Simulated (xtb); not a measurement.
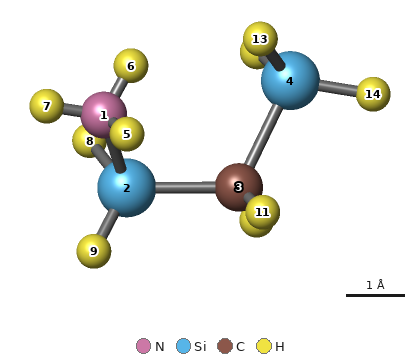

*The input geometry (ball-and-stick view, seen at a tilt; atoms are numbered from 1 in the order of the input).*

Bond lengths as drawn: C–H 1.00 to 1.11 Å, C–Si 1.94 to 2.07 Å, H–N 0.98 to 1.00 Å, H–Si 1.33 to 1.60 Å and N–Si 1.96 Å.

**Geometry relaxation, with input and output: CH10NSi2 (charge +1) (part 1 of 3)**

The run: geometry relaxation of CH10NSi2, charge +1, SMILES [NH3+][SiH2]C[SiH3]. Method and program: GFN2-xTB (xtb 6.7.1).

**The input (start.xyz)**
```
14
start
N     -0.91074     1.60892    -0.37658
Si    -0.03768     0.81836     1.18859
C      1.14297    -0.46640     0.34886
Si     0.21578    -1.90627    -0.82002
H     -0.22879     2.00568    -0.96427
H     -1.30802     0.89376    -0.92937
H     -1.60616     2.28058    -0.11635
H     -1.32185     0.16562     1.87890
H      0.55580     1.89191     1.69000
H      1.55930    -1.07922     1.18137
H      1.90175    -0.06319    -0.16676
H     -0.79419    -2.52776     0.05523
H     -0.38642    -1.03592    -1.83247
H      1.27338    -2.76384    -1.31483
```

Command:
```bash
xtb start.xyz -c 1 --ohess loose --gfn 2 | tee start.out
```

**Output**
```
* xtb version 6.7.1
   ID    Z sym.   atoms
    1    7 N      1
    2   14 Si     2, 4
    3    6 C      3
    4    1 H      5-14

           -------------------------------------------------
          |                Calculation Setup                |
           -------------------------------------------------

          program call               : xtb start.xyz -c 1 --ohess loose --gfn 2
          coordinate file            : start.xyz
          omp threads                :                     1

           -------------------------------------------------
          |                 G F N 2 - x T B                 |
           -------------------------------------------------

      * Hamiltonian:
        H0-scaling (s, p, d)           1.850000    2.230000    2.230000
        zeta-weighting                 0.500000
      * Dispersion:
        s8                             2.700000
        a1                             0.520000
        a2                             5.000000
        s9                             5.000000
      * Repulsion:
        kExp                           1.500000    1.000000
        rExp                           1.000000
      * Coulomb:
        alpha                          2.000000
        third order                    shell-resolved
        anisotropic                    true
        a3                             3.000000
        a5                             4.000000
        cn-shift                       1.200000
        cn-exp                         4.000000
        max-rad                        5.000000

          ...................................................
          :                      SETUP                      :
          :.................................................:
          :  # basis functions                  38          :
          :  # atomic orbitals                  36          :
          :  # shells                           20          :
          :  # electrons                        26          :
          :  max. iterations                   250          :
          :  Hamiltonian                  GFN2-xTB          :
          :  restarted?                      false          :
          :  GBSA solvation                  false          :
          :  PC potential                    false          :
          :  electronic temp.          300.0000000     K    :
          :  accuracy                    1.0000000          :
          :  -> integral cutoff          0.2500000E+02      :
          :  -> integral neglect         0.1000000E-07      :
          :  -> SCF convergence          0.1000000E-05 Eh   :
          :  -> wf. convergence          0.1000000E-03 e    :
          :  Broyden damping             0.4000000          :
          :  net charge                          1          :
          :  unpaired electrons                  0          :
          ...................................................

 iter      E             dE          RMSdq      gap      omega  full diag
   1    -13.1762351 -0.131762E+02  0.641E+00    5.91       0.0  T
   2    -13.3480103 -0.171775E+00  0.485E+00    3.91       1.0  T
   3    -13.3650291 -0.170188E-01  0.384E+00    4.27       1.0  T
   4    -13.3629894  0.203969E-02  0.233E+00    3.83       1.0  T
   5    -13.3677086 -0.471923E-02  0.804E-01    4.30       1.0  T
   6    -13.3686100 -0.901339E-03  0.379E-01    4.09       1.0  T
   7    -13.3688960 -0.286067E-03  0.168E-01    4.19       1.0  T
   8    -13.3689339 -0.378995E-04  0.751E-02    4.24       1.0  T
   9    -13.3689399 -0.597362E-05  0.217E-02    4.24       1.2  T
  10    -13.3689402 -0.262647E-06  0.758E-03    4.24       3.5  T
  11    -13.3689403 -0.144320E-06  0.232E-03    4.24      11.5  T
  12    -13.3689403 -0.172971E-08  0.102E-03    4.24      26.3  T
  13    -13.3689403 -0.283453E-08  0.322E-04    4.24      83.1  T
  14    -13.3689403 -0.321785E-09  0.105E-04    4.24     253.6  T

   *** convergence criteria satisfied after 14 iterations ***

         #    Occupation            Energy/Eh            Energy/eV
      -------------------------------------------------------------
         1        2.0000           -0.9196791             -25.0257
       ...           ...                  ...                  ...
         7        2.0000           -0.6613184             -17.9954
         8        2.0000           -0.6133206             -16.6893
         9        2.0000           -0.5984111             -16.2836
        10        2.0000           -0.5779391             -15.7265
        11        2.0000           -0.5657122             -15.3938
        12        2.0000           -0.5594664             -15.2239
        13        2.0000           -0.5356097             -14.5747 (HOMO)
        14                         -0.3796606             -10.3311 (LUMO)
        15                         -0.3677595             -10.0072
        16                         -0.3343943              -9.0993
        17                         -0.3238845              -8.8133
        18                         -0.3148505              -8.5675
       ...                                ...                  ...
        36                          0.9976488              27.1474
      -------------------------------------------------------------
                  HL-Gap            0.1559491 Eh            4.2436 eV
             Fermi-level           -0.4576351 Eh          -12.4529 eV

 SCC (total)                   0 d,  0 h,  0 min,  0.006 sec
 SCC setup                      ...        0 min,  0.000 sec (  1.101%)
 Dispersion                     ...        0 min,  0.000 sec (  0.661%)
 classical contributions        ...        0 min,  0.000 sec (  0.307%)
 integral evaluation            ...        0 min,  0.001 sec ( 12.976%)
 iterations                     ...        0 min,  0.004 sec ( 57.103%)
 molecular gradient             ...        0 min,  0.002 sec ( 26.810%)
 printout                       ...        0 min,  0.000 sec (  0.892%)

         :::::::::::::::::::::::::::::::::::::::::::::::::::::
         ::                     SUMMARY                     ::
         :::::::::::::::::::::::::::::::::::::::::::::::::::::
         :: total energy             -13.179809826184 Eh    ::
         :: gradient norm              0.196215314466 Eh/a0 ::
         :: HOMO-LUMO gap              4.243589830665 eV    ::
         ::.................................................::
         :: SCC energy               -13.368919942308 Eh    ::
         :: -> isotropic ES            0.114876607674 Eh    ::
         :: -> anisotropic ES         -0.003908058983 Eh    ::
         :: -> anisotropic XC         -0.001226580024 Eh    ::
         :: -> dispersion             -0.007559786228 Eh    ::
         :: repulsion energy           0.189110116123 Eh    ::
         :: add. restraining           0.000000000000 Eh    ::
         :: total charge               1.000000000000 e     ::
         :::::::::::::::::::::::::::::::::::::::::::::::::::::

      -----------------------------------------------------------
     |                   =====================                   |
     |                        A N C O P T                        |
     |                   =====================                   |
     |               Approximate Normal Coordinate               |
     |                Rational Function Optimizer                |
      -----------------------------------------------------------
      -----------------------------------------------------------
     |                   =====================                   |
     |                        A N C O P T                        |
     |                   =====================                   |
     |               Approximate Normal Coordinate               |
     |                Rational Function Optimizer                |
      -----------------------------------------------------------

          ...................................................
          :                      SETUP                      :
          :.................................................:
          :   optimization level             loose          :
          :   max. optcycles                   200          :
          :   ANC micro-cycles                  20          :
          :   degrees of freedom                36          :
          :.................................................:
          :   RF solver                   davidson          :
          :   write xtbopt.log                true          :
          :   linear?                        false          :
          :   energy convergence         0.5000000E-04 Eh   :
          :   grad. convergence          0.4000000E-02 Eh/α :
          :   maxmium RF displ.          1.0000000          :
          :   Hlow (freq-cutoff)         0.1000000E-01      :
          :   Hmax (freq-cutoff)         5.0000000          :
          :   S6 in model hess.         20.0000000          :
          ...................................................

generating ANC from exact Hessian ...
Using Lindh-Hessian (1995)
 Shifting diagonal of input Hessian by    9.7247155541941663E-003
 Lowest  eigenvalues of input Hessian
    0.000000    0.000000    0.000000    0.000000    0.000000    0.000000
    0.010000    0.010887    0.011350    0.013135    0.014755    0.015562
    0.015750    0.016749    0.019888    0.023720    0.028689    0.028958
 Highest eigenvalues
    0.855563    0.954934    1.068920    1.238889    1.466080    1.536925

........................................................................
.............................. CYCLE    1 ..............................
........................................................................

 iter      E             dE          RMSdq      gap      omega  full diag
   1    -13.3689403 -0.133689E+02  0.226E-05    4.24       0.0  T
   2    -13.3689403 -0.898837E-12  0.139E-05    4.24    1920.7  T
   3    -13.3689403 -0.474287E-12  0.804E-06    4.24    3323.4  T
     SCC iter.                  ...        0 min,  0.001 sec
     gradient                   ...        0 min,  0.002 sec
 * total energy  :   -13.1798098 Eh     change       -0.6157208E-10 Eh
   gradient norm :     0.1962152 Eh/α   predicted     0.0000000E+00 (-100.00%)
   displ. norm   :     0.2817996 α      lambda       -0.4280942E-01
   maximum displ.:     0.1325773 α      in ANC's #20, #32, #34, ...

........................................................................
.............................. CYCLE    2 ..............................
........................................................................

 iter      E             dE          RMSdq      gap      omega  full diag
   1    -13.3671354 -0.133671E+02  0.750E-01    4.50       0.0  T
   2    -13.3673121 -0.176707E-03  0.543E-01    4.52       1.0  T
   3    -13.3672793  0.327667E-04  0.153E-01    4.48       1.0  T
   4    -13.3673476 -0.683027E-04  0.958E-02    4.50       1.0  T
   5    -13.3673554 -0.774127E-05  0.312E-02    4.49       1.0  T
   6    -13.3673567 -0.132534E-05  0.153E-02    4.50       1.7  T
   7    -13.3673571 -0.364616E-06  0.685E-03    4.49       3.9  T
   8    -13.3673571 -0.445801E-07  0.241E-03    4.49      11.1  T
   9    -13.3673571 -0.222360E-08  0.122E-03    4.49      21.9  T
  10    -13.3673571 -0.944864E-09  0.336E-04    4.49      79.5  T
  11    -13.3673571 -0.695035E-10  0.898E-05    4.49     297.8  T
     SCC iter.                  ...        0 min,  0.002 sec
     gradient                   ...        0 min,  0.002 sec
 * total energy  :   -13.2060712 Eh     change       -0.2626139E-01 Eh
   gradient norm :     0.0474750 Eh/α   predicted    -0.2310447E-01 ( -12.02%)
   displ. norm   :     0.1851563 α      lambda       -0.5309908E-02
   maximum displ.:     0.0838195 α      in ANC's #20, #22, #18, ...

........................................................................
.............................. CYCLE    3 ..............................
........................................................................

 iter      E             dE          RMSdq      gap      omega  full diag
   1    -13.3705087 -0.133705E+02  0.452E-01    4.61       0.0  T
   2    -13.3705394 -0.307698E-04  0.330E-01    4.60       1.0  T
   3    -13.3705430 -0.354810E-05  0.624E-02    4.59       1.0  T
   4    -13.3705488 -0.585951E-05  0.428E-02    4.59       1.0  T
   5    -13.3705503 -0.145695E-05  0.971E-03    4.59       2.8  T
   6    -13.3705504 -0.123249E-06  0.416E-03    4.59       6.4  T
   7    -13.3705504 -0.735002E-08  0.200E-03    4.59      13.3  T
   8    -13.3705504 -0.519093E-08  0.819E-04    4.59      32.6  T
   9    -13.3705504 -0.648219E-09  0.413E-04    4.59      64.7  T
     SCC iter.                  ...        0 min,  0.002 sec
     gradient                   ...        0 min,  0.002 sec
 * total energy  :   -13.2086320 Eh     change       -0.2560770E-02 Eh
   gradient norm :     0.0130860 Eh/α   predicted    -0.2745976E-02 (   7.23%)
   displ. norm   :     0.1067946 α      lambda       -0.6032739E-03
   maximum displ.:     0.0471556 α      in ANC's #10, #4, #3, ...

........................................................................
.............................. CYCLE    4 ..............................
........................................................................

 iter      E             dE          RMSdq      gap      omega  full diag
   1    -13.3676236 -0.133676E+02  0.210E-01    4.59       0.0  T
   2    -13.3676310 -0.733966E-05  0.138E-01    4.61       1.0  T
   3    -13.3676227  0.826351E-05  0.631E-02    4.60       1.0  T
   4    -13.3676343 -0.116126E-04  0.168E-02    4.62       1.6  T
   5    -13.3676344 -0.547195E-07  0.750E-03    4.61       3.6  T
   6    -13.3676344 -0.536472E-07  0.321E-03    4.62       8.3  T
   7    -13.3676344 -0.505302E-08  0.130E-03    4.62      20.6  T
   8    -13.3676344 -0.181432E-08  0.549E-04    4.62      48.7  T
   9    -13.3676344 -0.356687E-09  0.242E-04    4.62     110.5  T
     SCC iter.                  ...        0 min,  0.002 sec
     gradient                   ...        0 min,  0.002 sec
 * total energy  :   -13.2089433 Eh     change       -0.3112941E-03 Eh
   gradient norm :     0.0056052 Eh/α   predicted    -0.3050779E-03 (  -2.00%)
   displ. norm   :     0.0597573 α      lambda       -0.1034297E-03
   maximum displ.:     0.0375196 α      in ANC's #3, #4, #7, ...

........................................................................
.............................. CYCLE    5 ..............................
........................................................................
```

Timing: the xtb run behind this (14 atoms in its input) took 0.41 s on one thread of AMD EPYC 9R45 (Zen 5). The host was shared, so the time is rough.
